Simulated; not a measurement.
**ClFH$_{4}$OSi$_{2}$ (SMILES F[SiH2]O[SiH2]Cl): density, localisation and related maps**

```xyz
9

Cl   -1.6977   -2.3987   -1.6851
F     1.9093   -2.3232    0.3124
O    -0.1464   -0.6376    0.2546
Si    0.7188   -1.6763    1.2043
Si   -1.0068   -0.5153   -1.1521
H     1.3288   -0.8891    2.2972
H    -0.1410   -2.7830    1.6814
H    -2.1722    0.3663   -0.9167
H    -0.1352   -0.0153   -2.2400
```

Geometry: B3LYP-D3(BJ)/def2-SVP.

Theory: isolated molecule in a Gaussian basis; Kohn-Sham density functional theory, functional PBE0.

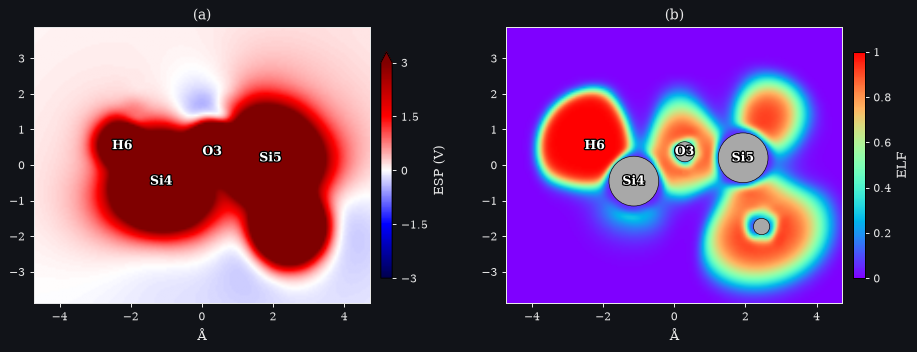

Figure 1. (a) molecular electrostatic potential; (b) ELF on the plane of atoms O3, Si4 and H6. Grey discs cover the atomic cores in the ELF map.

> Describe what can be read from this map.

The section cuts through O, Si and H sites. Si–O (1.65 Å): the ELF peaks at about 0.85 between the atoms (a shared but strongly polarised pair). Si–H (1.48 Å): the ELF climbs to about 1 towards the hydrogen, as it does in any bond to H. The ELF also peaks beside Cl1 and O3, away from the bonds: lone-pair regions. In this plane, outside the dense part of the molecule, the potential is most negative (−0.4 V) near O3.

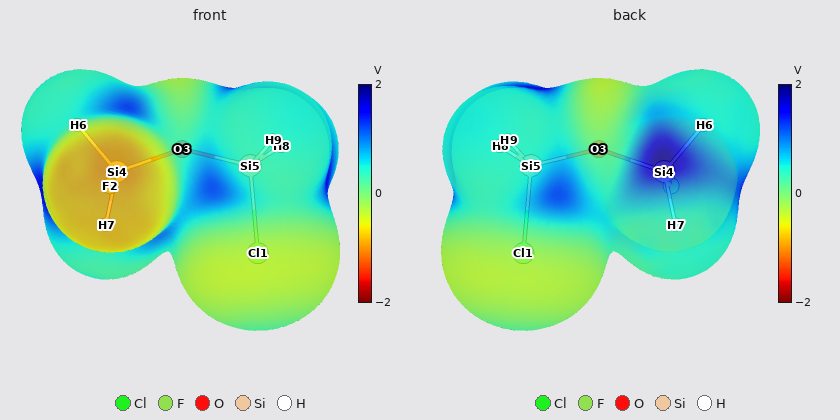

Figure 2. The electrostatic potential painted on the density surface at 0.002 e/bohr³, seen from the front and from behind; the colour scale runs from red (negative) to blue (positive).

> Where is the surface potential most negative and most positive?

The most negative region (about −0.9 V) lies over F2, the most positive (about +1.7 V) over Si4 and Si5. Cl1 shows a σ-hole: about +0.2 V at the tip opposite its bond, against about −0.2 V on its flanks.

> How polar is the molecule by this calculation?

Its dipole moment is 1.67 D.

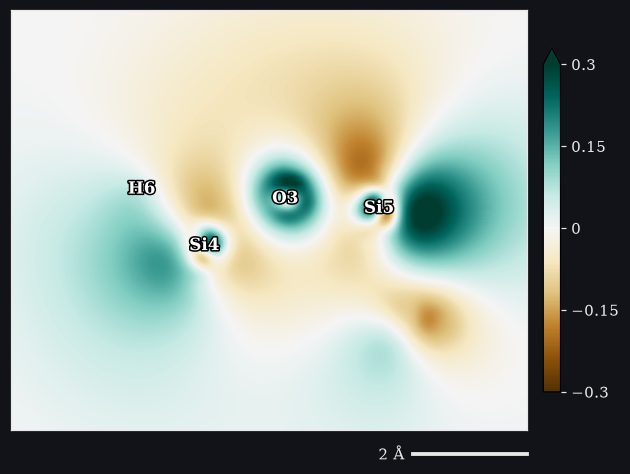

Figure 3. The LUMO on the plane of atoms O3, Si4 and H6 (values in Å⁻³ᐟ²; the overall sign is arbitrary).

> Where does this orbital lie, and at what energy?

It lies mainly on Si5 (about 40 %), Si4 (about 25 %), Cl1 (about 10 %), O3 (about 5 %) and H8 (about 5 %). Its energy is −0.22 eV.

The run behind this (9 atoms in its input) took 12 s on 2 threads of Arm Neoverse V2. Command: `dft run input.yaml --threads 2 --pin off --max-ram 4350MiB --events-out events.jsonl --progress --plain --runs-dir runs`. The host was shared, and the program was a development build.
